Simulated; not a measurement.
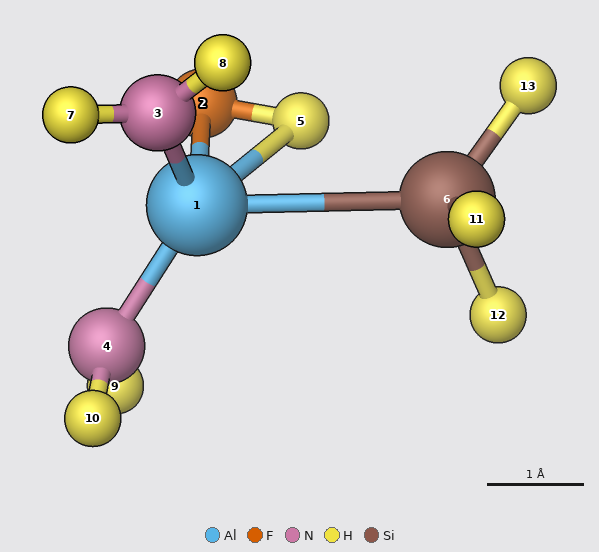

**Figure 1.** The input geometry (ball-and-stick view, seen at a tilt; atoms are numbered from 1 in the order of the input). Sticks mark near contacts. Bond lengths as drawn: Al–F 1.98 Å, Al–H 1.95 Å, Al–N 1.80 to 1.81 Å, Al–Si 2.63 Å, F–H 1.09 Å, H–N 1.02 Å and H–Si 1.51 to 1.52 Å.

# Run report: AlSiN$_{2}$H$_{8}$F, molecular dynamics (part 1 of 4)

The run: molecular dynamics of AlSiN$_{2}$H$_{8}$F. Method and program: RKS PBE/cc-pVDZ.

It belongs to a series of runs on one base structure; here: dynamics from the highest image of the converged band. Figures and captions count atoms from 1; the log counts them from 0 in places.

### The program's output
```
Engine: dft, x86_64-unknown-linux-gnu
Functional definition: PBE
  parameter kappa = 0.804
  parameter beta = 0.06672455060314922
  exchange = pbe_x(kappa = kappa, mu = beta*pi^2/3)
  correlation = pbe_c(beta = beta)
1487 factors; their error is unknown
mean field evaluation 1: about -20271.9298 eV, gradient 9.2e1 eV
mean field evaluation 2: about -20164.4115 eV, gradient 1.8e2 eV
mean field evaluation 4: about -20288.3812 eV, gradient 2.0e1 eV
mean field evaluation 8: about -20289.2173 eV, gradient 3.1e-1 eV
mean field evaluation 16: about -20289.1681 eV, gradient 1.9e-3 eV
mean field -20289.16805865 eV, -745.6131736635 hartree, gradient 5.3e-5 eV, S^2 0.000000; 0 other end points of the search recorded, 0 dependent functions left out
the calculation of the forces begins
reference -20289.16811067 eV, -745.6131755749 hartree; 29, 29 occupied and 89, 89 virtual orbitals, 1487 factors
md step     0: t =     0.00 fs  T =   100.0 K  F+E_penalty+E_count = -20289.16805865 eV  E_kin = 0.142186 eV  conserved = -20289.02587265 eV  (30 SCF iters)
these checks for a lower state are left out or cut short: starts, cluster_reference, orbital_swaps, neighbouring_geometries, increment
1487 factors; their error is unknown
mean field -20289.16465269 eV, -745.6130484967 hartree, gradient 8.3e-6 eV, S^2 0.000000; 0 other end points of the search recorded, 0 dependent functions left out
the calculation of the forces begins
reference -20289.16470471 eV, -745.6130504082 hartree; 29, 29 occupied and 89, 89 virtual orbitals, 1487 factors
md step     1: t =     0.50 fs  T =    97.7 K  F+E_penalty+E_count = -20289.16465269 eV  E_kin = 0.138849 eV  conserved = -20289.02580373 eV  (31 SCF iters)
[... from here on the SCF iterations and repeated set-up lines of each step are left out, up to the last step ...]
md step     2: t =     1.00 fs  T =    91.4 K  F+E_penalty+E_count = -20289.15550688 eV  E_kin = 0.129894 eV  conserved = -20289.02561336 eV  (31 SCF iters)
md step     3: t =     1.50 fs  T =    83.1 K  F+E_penalty+E_count = -20289.14359110 eV  E_kin = 0.118213 eV  conserved = -20289.02537787 eV  (32 SCF iters)
md step     4: t =     2.00 fs  T =    75.5 K  F+E_penalty+E_count = -20289.13256277 eV  E_kin = 0.107366 eV  conserved = -20289.02519682 eV  (32 SCF iters)
md step     5: t =     2.50 fs  T =    70.4 K  F+E_penalty+E_count = -20289.12523521 eV  E_kin = 0.100092 eV  conserved = -20289.02514285 eV  (32 SCF iters)
md step     6: t =     3.00 fs  T =    68.4 K  F+E_penalty+E_count = -20289.12246533 eV  E_kin = 0.097242 eV  conserved = -20289.02522294 eV  (32 SCF iters)
md step     7: t =     3.50 fs  T =    68.7 K  F+E_penalty+E_count = -20289.12303592 eV  E_kin = 0.097656 eV  conserved = -20289.02537968 eV  (32 SCF iters)
md step     8: t =     4.00 fs  T =    69.6 K  F+E_penalty+E_count = -20289.12452206 eV  E_kin = 0.098993 eV  conserved = -20289.02552880 eV  (30 SCF iters)
md step     9: t =     4.50 fs  T =    69.6 K  F+E_penalty+E_count = -20289.12458726 eV  E_kin = 0.098984 eV  conserved = -20289.02560288 eV  (32 SCF iters)
md step    10: t =     5.00 fs  T =    67.8 K  F+E_penalty+E_count = -20289.12203990 eV  E_kin = 0.096463 eV  conserved = -20289.02557685 eV  (32 SCF iters)
md step    11: t =     5.50 fs  T =    64.5 K  F+E_penalty+E_count = -20289.11724633 eV  E_kin = 0.091777 eV  conserved = -20289.02546952 eV  (31 SCF iters)
md step    12: t =     6.00 fs  T =    60.9 K  F+E_penalty+E_count = -20289.11185325 eV  E_kin = 0.086522 eV  conserved = -20289.02533076 eV  (32 SCF iters)
md step    13: t =     6.50 fs  T =    58.2 K  F+E_penalty+E_count = -20289.10800729 eV  E_kin = 0.082784 eV  conserved = -20289.02522291 eV  (32 SCF iters)
md step    14: t =     7.00 fs  T =    57.8 K  F+E_penalty+E_count = -20289.10737560 eV  E_kin = 0.082178 eV  conserved = -20289.02519807 eV  (31 SCF iters)
md step    15: t =     7.50 fs  T =    59.8 K  F+E_penalty+E_count = -20289.11033173 eV  E_kin = 0.085055 eV  conserved = -20289.02527675 eV  (32 SCF iters)
md step    16: t =     8.00 fs  T =    63.4 K  F+E_penalty+E_count = -20289.11564446 eV  E_kin = 0.090209 eV  conserved = -20289.02543573 eV  (32 SCF iters)
md step    17: t =     8.50 fs  T =    67.0 K  F+E_penalty+E_count = -20289.12084886 eV  E_kin = 0.095235 eV  conserved = -20289.02561370 eV  (32 SCF iters)
md step    18: t =     9.00 fs  T =    68.6 K  F+E_penalty+E_count = -20289.12320467 eV  E_kin = 0.097470 eV  conserved = -20289.02573475 eV  (31 SCF iters)
md step    19: t =     9.50 fs  T =    66.9 K  F+E_penalty+E_count = -20289.12087846 eV  E_kin = 0.095139 eV  conserved = -20289.02573953 eV  (32 SCF iters)
md step    20: t =    10.00 fs  T =    62.1 K  F+E_penalty+E_count = -20289.11385567 eV  E_kin = 0.088242 eV  conserved = -20289.02561372 eV  (32 SCF iters)
md step    21: t =    10.50 fs  T =    55.4 K  F+E_penalty+E_count = -20289.10414455 eV  E_kin = 0.078744 eV  conserved = -20289.02540094 eV  (32 SCF iters)
md step    22: t =    11.00 fs  T =    49.2 K  F+E_penalty+E_count = -20289.09508504 eV  E_kin = 0.069896 eV  conserved = -20289.02518879 eV  (32 SCF iters)
md step    23: t =    11.50 fs  T =    45.7 K  F+E_penalty+E_count = -20289.08998468 eV  E_kin = 0.064915 eV  conserved = -20289.02506995 eV  (32 SCF iters)
md step    24: t =    12.00 fs  T =    46.1 K  F+E_penalty+E_count = -20289.09069708 eV  E_kin = 0.065604 eV  conserved = -20289.02509313 eV  (24 SCF iters)
md step    25: t =    12.50 fs  T =    50.4 K  F+E_penalty+E_count = -20289.09687305 eV  E_kin = 0.071635 eV  conserved = -20289.02523836 eV  (32 SCF iters)
md step    26: t =    13.00 fs  T =    56.8 K  F+E_penalty+E_count = -20289.10625679 eV  E_kin = 0.080824 eV  conserved = -20289.02543290 eV  (32 SCF iters)
md step    27: t =    13.50 fs  T =    63.4 K  F+E_penalty+E_count = -20289.11579793 eV  E_kin = 0.090205 eV  conserved = -20289.02559279 eV  (32 SCF iters)
md step    28: t =    14.00 fs  T =    68.4 K  F+E_penalty+E_count = -20289.12295548 eV  E_kin = 0.097294 eV  conserved = -20289.02566100 eV  (32 SCF iters)
md step    29: t =    14.50 fs  T =    71.0 K  F+E_penalty+E_count = -20289.12660882 eV  E_kin = 0.100986 eV  conserved = -20289.02562248 eV  (32 SCF iters)
md step    30: t =    15.00 fs  T =    71.6 K  F+E_penalty+E_count = -20289.12731229 eV  E_kin = 0.101810 eV  conserved = -20289.02550256 eV  (31 SCF iters)
md step    31: t =    15.50 fs  T =    71.4 K  F+E_penalty+E_count = -20289.12692033 eV  E_kin = 0.101570 eV  conserved = -20289.02535048 eV  (32 SCF iters)
md step    32: t =    16.00 fs  T =    72.1 K  F+E_penalty+E_count = -20289.12779717 eV  E_kin = 0.102572 eV  conserved = -20289.02522564 eV  (32 SCF iters)
md step    33: t =    16.50 fs  T =    75.0 K  F+E_penalty+E_count = -20289.13188202 eV  E_kin = 0.106706 eV  conserved = -20289.02517589 eV  (32 SCF iters)
md step    34: t =    17.00 fs  T =    80.7 K  F+E_penalty+E_count = -20289.13994113 eV  E_kin = 0.114722 eV  conserved = -20289.02521875 eV  (32 SCF iters)
md step    35: t =    17.50 fs  T =    88.6 K  F+E_penalty+E_count = -20289.15129863 eV  E_kin = 0.125966 eV  conserved = -20289.02533295 eV  (32 SCF iters)
md step    36: t =    18.00 fs  T =    97.6 K  F+E_penalty+E_count = -20289.16418317 eV  E_kin = 0.138720 eV  conserved = -20289.02546320 eV  (31 SCF iters)
md step    37: t =    18.50 fs  T =   106.2 K  F+E_penalty+E_count = -20289.17658938 eV  E_kin = 0.151046 eV  conserved = -20289.02554342 eV  (31 SCF iters)
md step    38: t =    19.00 fs  T =   113.8 K  F+E_penalty+E_count = -20289.18730951 eV  E_kin = 0.161785 eV  conserved = -20289.02552439 eV  (31 SCF iters)
md step    39: t =    19.50 fs  T =   120.5 K  F+E_penalty+E_count = -20289.19668947 eV  E_kin = 0.171290 eV  conserved = -20289.02539944 eV  (31 SCF iters)
md step    40: t =    20.00 fs  T =   127.7 K  F+E_penalty+E_count = -20289.20671619 eV  E_kin = 0.181501 eV  conserved = -20289.02521506 eV  (31 SCF iters)
md step    41: t =    20.50 fs  T =   137.3 K  F+E_penalty+E_count = -20289.22028630 eV  E_kin = 0.195231 eV  conserved = -20289.02505571 eV  (31 SCF iters)
md step    42: t =    21.00 fs  T =   151.1 K  F+E_penalty+E_count = -20289.23990184 eV  E_kin = 0.214897 eV  conserved = -20289.02500503 eV  (31 SCF iters)
md step    43: t =    21.50 fs  T =   169.7 K  F+E_penalty+E_count = -20289.26640442 eV  E_kin = 0.241306 eV  conserved = -20289.02509829 eV  (31 SCF iters)
md step    44: t =    22.00 fs  T =   192.1 K  F+E_penalty+E_count = -20289.29843451 eV  E_kin = 0.273128 eV  conserved = -20289.02530624 eV  (31 SCF iters)
md step    45: t =    22.50 fs  T =   216.1 K  F+E_penalty+E_count = -20289.33288849 eV  E_kin = 0.307334 eV  conserved = -20289.02555468 eV  (30 SCF iters)
md step    46: t =    23.00 fs  T =   239.3 K  F+E_penalty+E_count = -20289.36606721 eV  E_kin = 0.340299 eV  conserved = -20289.02576834 eV  (30 SCF iters)
md step    47: t =    23.50 fs  T =   259.5 K  F+E_penalty+E_count = -20289.39486585 eV  E_kin = 0.368961 eV  conserved = -20289.02590442 eV  (30 SCF iters)
md step    48: t =    24.00 fs  T =   275.4 K  F+E_penalty+E_count = -20289.41747874 eV  E_kin = 0.391517 eV  conserved = -20289.02596167 eV  (30 SCF iters)
md step    49: t =    24.50 fs  T =   286.6 K  F+E_penalty+E_count = -20289.43345734 eV  E_kin = 0.407488 eV  conserved = -20289.02596911 eV  (30 SCF iters)
md step    50: t =    25.00 fs  T =   293.5 K  F+E_penalty+E_count = -20289.44328008 eV  E_kin = 0.417316 eV  conserved = -20289.02596415 eV  (30 SCF iters)
md step    51: t =    25.50 fs  T =   296.6 K  F+E_penalty+E_count = -20289.44775835 eV  E_kin = 0.421787 eV  conserved = -20289.02597115 eV  (30 SCF iters)
md step    52: t =    26.00 fs  T =   296.5 K  F+E_penalty+E_count = -20289.44762334 eV  E_kin = 0.421639 eV  conserved = -20289.02598464 eV  (30 SCF iters)
md step    53: t =    26.50 fs  T =   293.7 K  F+E_penalty+E_count = -20289.44355160 eV  E_kin = 0.417585 eV  conserved = -20289.02596627 eV  (30 SCF iters)
md step    54: t =    27.00 fs  T =   288.9 K  F+E_penalty+E_count = -20289.43667695 eV  E_kin = 0.410815 eV  conserved = -20289.02586227 eV  (31 SCF iters)
md step    55: t =    27.50 fs  T =   283.9 K  F+E_penalty+E_count = -20289.42933206 eV  E_kin = 0.403692 eV  conserved = -20289.02563984 eV  (31 SCF iters)
md step    56: t =    28.00 fs  T =   281.4 K  F+E_penalty+E_count = -20289.42548139 eV  E_kin = 0.400156 eV  conserved = -20289.02532555 eV  (31 SCF iters)
md step    57: t =    28.50 fs  T =   285.0 K  F+E_penalty+E_count = -20289.43028226 eV  E_kin = 0.405265 eV  conserved = -20289.02501747 eV  (31 SCF iters)
md step    58: t =    29.00 fs  T =   298.0 K  F+E_penalty+E_count = -20289.44860981 eV  E_kin = 0.423759 eV  conserved = -20289.02485110 eV  (31 SCF iters)
md step    59: t =    29.50 fs  T =   322.2 K  F+E_penalty+E_count = -20289.48304095 eV  E_kin = 0.458107 eV  conserved = -20289.02493420 eV  (31 SCF iters)
md step    60: t =    30.00 fs  T =   356.5 K  F+E_penalty+E_count = -20289.53225049 eV  E_kin = 0.506963 eV  conserved = -20289.02528709 eV  (31 SCF iters)
md step    61: t =    30.50 fs  T =   397.3 K  F+E_penalty+E_count = -20289.59069548 eV  E_kin = 0.564869 eV  conserved = -20289.02582653 eV  (31 SCF iters)
md step    62: t =    31.00 fs  T =   438.5 K  F+E_penalty+E_count = -20289.64986448 eV  E_kin = 0.623467 eV  conserved = -20289.02639738 eV  (31 SCF iters)
md step    63: t =    31.50 fs  T =   473.9 K  F+E_penalty+E_count = -20289.70063719 eV  E_kin = 0.673800 eV  conserved = -20289.02683674 eV  (31 SCF iters)
md step    64: t =    32.00 fs  T =   498.5 K  F+E_penalty+E_count = -20289.73581370 eV  E_kin = 0.708780 eV  conserved = -20289.02703338 eV  (31 SCF iters)
md step    65: t =    32.50 fs  T =   509.9 K  F+E_penalty+E_count = -20289.75189490 eV  E_kin = 0.724936 eV  conserved = -20289.02695877 eV  (31 SCF iters)
md step    66: t =    33.00 fs  T =   508.5 K  F+E_penalty+E_count = -20289.74962737 eV  E_kin = 0.722970 eV  conserved = -20289.02665768 eV  (31 SCF iters)
md step    67: t =    33.50 fs  T =   497.4 K  F+E_penalty+E_count = -20289.73338954 eV  E_kin = 0.707170 eV  conserved = -20289.02621924 eV  (31 SCF iters)
md step    68: t =    34.00 fs  T =   481.1 K  F+E_penalty+E_count = -20289.70984095 eV  E_kin = 0.684096 eV  conserved = -20289.02574535 eV  (30 SCF iters)
md step    69: t =    34.50 fs  T =   464.9 K  F+E_penalty+E_count = -20289.68632180 eV  E_kin = 0.660993 eV  conserved = -20289.02532840 eV  (31 SCF iters)
md step    70: t =    35.00 fs  T =   453.2 K  F+E_penalty+E_count = -20289.66936752 eV  E_kin = 0.644329 eV  conserved = -20289.02503834 eV  (31 SCF iters)
md step    71: t =    35.50 fs  T =   449.2 K  F+E_penalty+E_count = -20289.66356701 eV  E_kin = 0.638653 eV  conserved = -20289.02491442 eV  (31 SCF iters)
md step    72: t =    36.00 fs  T =   454.3 K  F+E_penalty+E_count = -20289.67091995 eV  E_kin = 0.645962 eV  conserved = -20289.02495774 eV  (31 SCF iters)
md step    73: t =    36.50 fs  T =   468.2 K  F+E_penalty+E_count = -20289.69080687 eV  E_kin = 0.665676 eV  conserved = -20289.02513118 eV  (31 SCF iters)
md step    74: t =    37.00 fs  T =   488.9 K  F+E_penalty+E_count = -20289.72057454 eV  E_kin = 0.695206 eV  conserved = -20289.02536892 eV  (31 SCF iters)
md step    75: t =    37.50 fs  T =   514.1 K  F+E_penalty+E_count = -20289.75655787 eV  E_kin = 0.730957 eV  conserved = -20289.02560097 eV  (29 SCF iters)
md step    76: t =    38.00 fs  T =   541.1 K  F+E_penalty+E_count = -20289.79515658 eV  E_kin = 0.769373 eV  conserved = -20289.02578353 eV  (29 SCF iters)
md step    77: t =    38.50 fs  T =   568.0 K  F+E_penalty+E_count = -20289.83351368 eV  E_kin = 0.807596 eV  conserved = -20289.02591807 eV  (29 SCF iters)
md step    78: t =    39.00 fs  T =   593.2 K  F+E_penalty+E_count = -20289.86950936 eV  E_kin = 0.843465 eV  conserved = -20289.02604406 eV  (30 SCF iters)
md step    79: t =    39.50 fs  T =   615.4 K  F+E_penalty+E_count = -20289.90118426 eV  E_kin = 0.874982 eV  conserved = -20289.02620275 eV  (29 SCF iters)
md step    80: t =    40.00 fs  T =   632.8 K  F+E_penalty+E_count = -20289.92614415 eV  E_kin = 0.899753 eV  conserved = -20289.02639135 eV  (30 SCF iters)
md step    81: t =    40.50 fs  T =   643.6 K  F+E_penalty+E_count = -20289.94162809 eV  E_kin = 0.915087 eV  conserved = -20289.02654126 eV  (29 SCF iters)
md step    82: t =    41.00 fs  T =   646.3 K  F+E_penalty+E_count = -20289.94553519 eV  E_kin = 0.918988 eV  conserved = -20289.02654707 eV  (29 SCF iters)
md step    83: t =    41.50 fs  T =   641.2 K  F+E_penalty+E_count = -20289.93798132 eV  E_kin = 0.911651 eV  conserved = -20289.02633011 eV  (29 SCF iters)
md step    84: t =    42.00 fs  T =   630.5 K  F+E_penalty+E_count = -20289.92244179 eV  E_kin = 0.896544 eV  conserved = -20289.02589820 eV  (30 SCF iters)
md step    85: t =    42.50 fs  T =   619.1 K  F+E_penalty+E_count = -20289.90560179 eV  E_kin = 0.880239 eV  conserved = -20289.02536315 eV  (29 SCF iters)
md step    86: t =    43.00 fs  T =   612.4 K  F+E_penalty+E_count = -20289.89565579 eV  E_kin = 0.870753 eV  conserved = -20289.02490318 eV  (29 SCF iters)
md step    87: t =    43.50 fs  T =   615.3 K  F+E_penalty+E_count = -20289.89962275 eV  E_kin = 0.874938 eV  conserved = -20289.02468497 eV  (29 SCF iters)
md step    88: t =    44.00 fs  T =   630.2 K  F+E_penalty+E_count = -20289.92083944 eV  E_kin = 0.896054 eV  conserved = -20289.02478531 eV  (27 SCF iters)
md step    89: t =    44.50 fs  T =   655.9 K  F+E_penalty+E_count = -20289.95777260 eV  E_kin = 0.932611 eV  conserved = -20289.02516202 eV  (28 SCF iters)
md step    90: t =    45.00 fs  T =   688.5 K  F+E_penalty+E_count = -20290.00459992 eV  E_kin = 0.978915 eV  conserved = -20289.02568474 eV  (27 SCF iters)
md step    91: t =    45.50 fs  T =   722.3 K  F+E_penalty+E_count = -20290.05314340 eV  E_kin = 1.026947 eV  conserved = -20289.02619652 eV  (28 SCF iters)
md step    92: t =    46.00 fs  T =   751.6 K  F+E_penalty+E_count = -20290.09526490 eV  E_kin = 1.068698 eV  conserved = -20289.02656716 eV  (28 SCF iters)
md step    93: t =    46.50 fs  T =   772.4 K  F+E_penalty+E_count = -20290.12491986 eV  E_kin = 1.098201 eV  conserved = -20289.02671857 eV  (28 SCF iters)
md step    94: t =    47.00 fs  T =   782.6 K  F+E_penalty+E_count = -20290.13943491 eV  E_kin = 1.112803 eV  conserved = -20289.02663213 eV  (28 SCF iters)
md step    95: t =    47.50 fs  T =   783.1 K  F+E_penalty+E_count = -20290.13985725 eV  E_kin = 1.113509 eV  conserved = -20289.02634831 eV  (28 SCF iters)
md step    96: t =    48.00 fs  T =   776.7 K  F+E_penalty+E_count = -20290.13035925 eV  E_kin = 1.104401 eV  conserved = -20289.02595827 eV  (28 SCF iters)
md step    97: t =    48.50 fs  T =   767.5 K  F+E_penalty+E_count = -20290.11683542 eV  E_kin = 1.091257 eV  conserved = -20289.02557836 eV  (28 SCF iters)
md step    98: t =    49.00 fs  T =   759.4 K  F+E_penalty+E_count = -20290.10510406 eV  E_kin = 1.079796 eV  conserved = -20289.02530786 eV  (28 SCF iters)
md step    99: t =    49.50 fs  T =   755.5 K  F+E_penalty+E_count = -20290.09936847 eV  E_kin = 1.074180 eV  conserved = -20289.02518811 eV  (28 SCF iters)
md step   100: t =    50.00 fs  T =   757.0 K  F+E_penalty+E_count = -20290.10154078 eV  E_kin = 1.076345 eV  conserved = -20289.02519535 eV  (28 SCF iters)
md step   101: t =    50.50 fs  T =   764.0 K  F+E_penalty+E_count = -20290.11156800 eV  E_kin = 1.086302 eV  conserved = -20289.02526598 eV  (27 SCF iters)
md step   102: t =    51.00 fs  T =   775.8 K  F+E_penalty+E_count = -20290.12836850 eV  E_kin = 1.103028 eV  conserved = -20289.02534027 eV  (29 SCF iters)
md step   103: t =    51.50 fs  T =   791.5 K  F+E_penalty+E_count = -20290.15074079 eV  E_kin = 1.125350 eV  conserved = -20289.02539070 eV  (28 SCF iters)
md step   104: t =    52.00 fs  T =   810.5 K  F+E_penalty+E_count = -20290.17780587 eV  E_kin = 1.152380 eV  conserved = -20289.02542548 eV  (28 SCF iters)
md step   105: t =    52.50 fs  T =   832.3 K  F+E_penalty+E_count = -20290.20891579 eV  E_kin = 1.183443 eV  conserved = -20289.02547317 eV  (28 SCF iters)
md step   106: t =    53.00 fs  T =   856.4 K  F+E_penalty+E_count = -20290.24323670 eV  E_kin = 1.217671 eV  conserved = -20289.02556531 eV  (28 SCF iters)
md step   107: t =    53.50 fs  T =   881.6 K  F+E_penalty+E_count = -20290.27927532 eV  E_kin = 1.253551 eV  conserved = -20289.02572397 eV  (28 SCF iters)
md step   108: t =    54.00 fs  T =   906.3 K  F+E_penalty+E_count = -20290.31455032 eV  E_kin = 1.288597 eV  conserved = -20289.02595372 eV  (28 SCF iters)
md step   109: t =    54.50 fs  T =   927.9 K  F+E_penalty+E_count = -20290.34553711 eV  E_kin = 1.319300 eV  conserved = -20289.02623707 eV  (28 SCF iters)
md step   110: t =    55.00 fs  T =   943.4 K  F+E_penalty+E_count = -20290.36797997 eV  E_kin = 1.341453 eV  conserved = -20289.02652672 eV  (28 SCF iters)
md step   111: t =    55.50 fs  T =   950.1 K  F+E_penalty+E_count = -20290.37765980 eV  E_kin = 1.350914 eV  conserved = -20289.02674573 eV  (28 SCF iters)
```

Run time: the PBE/cc-pVDZ dynamics run behind this (13 atoms in its input) took 3.1 min (wall time) on 2 threads of AMD EPYC 9R45 (Zen 5), with a peak memory of 0.19 GiB. Command: `dft run input.yaml --threads 2 --pin off --max-ram 3072MiB --backend cpu --events-out ev --progress --plain --runs-dir out`. The host was shared, so the time is rough. The program was a development build.
